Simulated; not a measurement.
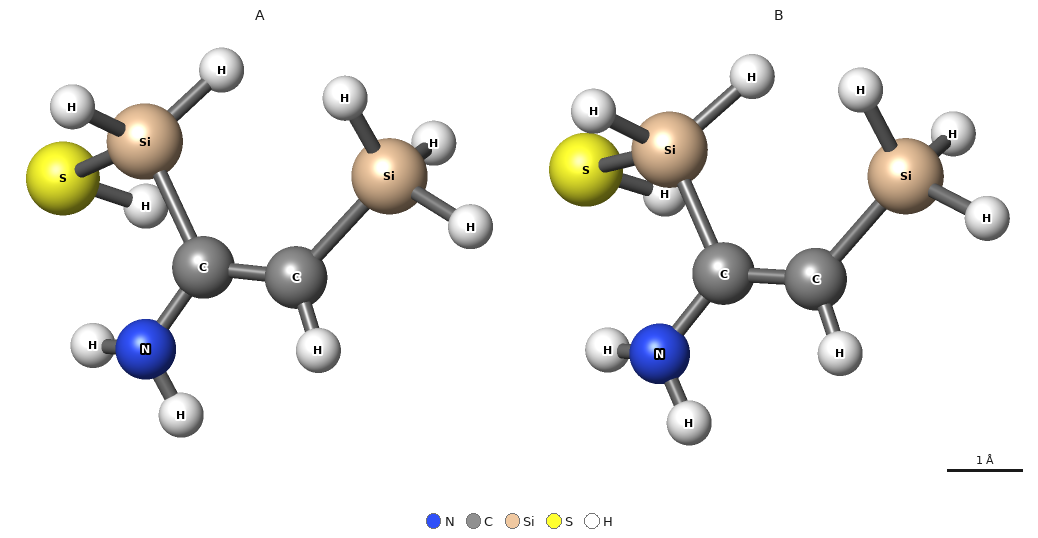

Two geometries of C₂H₉NSSi₂, drawn at one scale. One is the start of a relaxation, the other its converged end. Style: ball-and-stick. Shown at a tilt.

These are results of RKS PBE0-D4/6-31G* in the program, not measurements. Set-up: no spin polarisation; force threshold 0.015 eV/Å; at most 40 steps.

Which geometry has the lower energy?

Answer. Structure B is the relaxed one. The run was meant to prepare an end point of a later path (inversion) calculation, from a guessed geometry; whether the relaxed structure still is that end point isn't judged here. The largest moves after the best rigid fit, 0.24 Å, are those of H atoms. By element the largest moves are H 0.24 Å, Si 0.13 Å, S 0.13 Å, N 0.10 Å, C 0.09 Å. Among the contacts that change: H–Si 1.409 → 1.494 Å, C–Si 1.945 → 1.884 Å, H–N 1.070 → 1.011 Å, H–Si 1.437 → 1.484 Å. Among the angles between lasting bonds that change: H–Si–H 113.7° → 106.7°, C–Si–H 106.7° → 113.7°, H–N–H 107.7° → 114.0°. The energy falls by 10.2 kcal/mol in 7 accepted moves (8 points after the start). Largest force component: 4.3 eV/Å at the start, 0.013 eV/Å at the end. The line search rejected the trial step at point 6 of the run, counted from 0. Cost: 55 s on 2 threads of Intel(R) Xeon(R) Platinum 8259CL CPU @ 2.50GHz (Skylake/Cascade Lake), on a shared host, peak memory 0.35 GiB.
